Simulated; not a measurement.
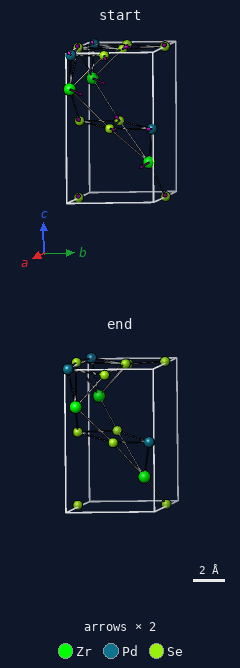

The structure of solid ZrPdSe3 (a generated structure, set up in P1) (coarse preliminary run) before (top) and after (bottom) a relaxation, at one scale. The purple arrows give the displacements (the part carried along by the change of the cell is left out), magnified 2 times.

Style: ball-and-stick. Shown: the cell of the calculation, slightly off an axis.

Method: DFT PBE, scalar-relativistic, plane waves, PAW.

Input
```yaml
crystal:
  lattice:
    - [5.6841734034, -0.012810588, 0.049102108]
    - [-2.8531809964, 5.0954018549, -0.0807571442]
    - [0.0839207428, -0.1109230815, 9.8857345274]
  atoms:
    - { symbol: Zr, position: [-0.0703807313, -0.0674335944, 0.261973667] }
    - { symbol: Zr, position: [0.007340154, 0.0429037418, 0.7617108231] }
    - { symbol: Pd, position: [-0.0061657884, 0.0540007927, -0.0121156182] }
    - { symbol: Pd, position: [-0.0256459156, -0.0222126658, 0.4878223789] }
    - { symbol: Se, position: [0.499788262, 0.007264203, 0.0020247772] }
    - { symbol: Se, position: [0.5679718545, 0.0392688996, 0.5185627786] }
    - { symbol: Se, position: [0.0013929344, 0.4395755046, -0.0166883923] }
    - { symbol: Se, position: [-0.0094488646, 0.496669769, 0.4946571148] }
    - { symbol: Se, position: [0.566303014, 0.5374431237, -0.0070291168] }
    - { symbol: Se, position: [0.468845081, 0.4725202258, 0.5090815878] }
basis:
  ecutwfc: 420
kpoints:
  mp_grid: { grid: [6, 6, 2] }
hamiltonian:
  xc: pbe
scf:
  occupations: { method: gaussian, width: 0.2 }
  lower_state_search: "off"
output:
  forces: true
  stress: true
  eigenvalues: true
relax:
  adjacent_minimum: "off"
  f_tol: 0.025
  max_steps: 60
  cell: { stress_tol: 0.25 }
```

Command:
```bash
dft run input.yaml --threads 1 --pin off --max-ram 2560MiB --backend cpu --events-out ev --progress --plain --runs-dir out
```

What changed between the two?

The run was cut off at its time limit before the relaxation converged, so the last structure is only a point on the way. Zr2 moves most relative to the cell: 0.51 Å roughly along [0 3 −1]. By element the largest moves are Zr 0.51 Å, Se 0.40 Å, Pd 0.29 Å. The volume changes by −2.8 %, with a 5.684 → 5.719 Å (+0.6 %), b 5.840 → 5.949 Å (+1.9 %), c 9.887 → 9.402 Å (−4.9 %), α 91.6° → 92.0°, β 89.0° → 89.1°, γ 119.4° → 119.7°. Some distances before and after: Zr1–Se9 3.440 → 2.584 Å, Zr2–Se10 3.617 → 2.858 Å, Zr2–Se6 3.488 → 2.913 Å, Pd4–Se8 2.985 → 3.530 Å. Among the angles between lasting bonds that change: Pd3–Zr2–Pd4 173.8° → 145.5°, Zr2–Pd3–Se7 89.9° → 68.0°, Pd4–Zr2–Se7 138.3° → 159.1°. The space group stays P1 (No. 1). Over 3 geometry steps the energy falls by 462 meV per atom. Largest force component: 3.5 eV/Å at the start, 1.5 eV/Å at the end. Pressure: 2.23 GPa at the start and 1.56 GPa at the end. Cost: 9.7 min on 1 thread of Arm Neoverse V1, on a shared host, peak memory 1 GiB.
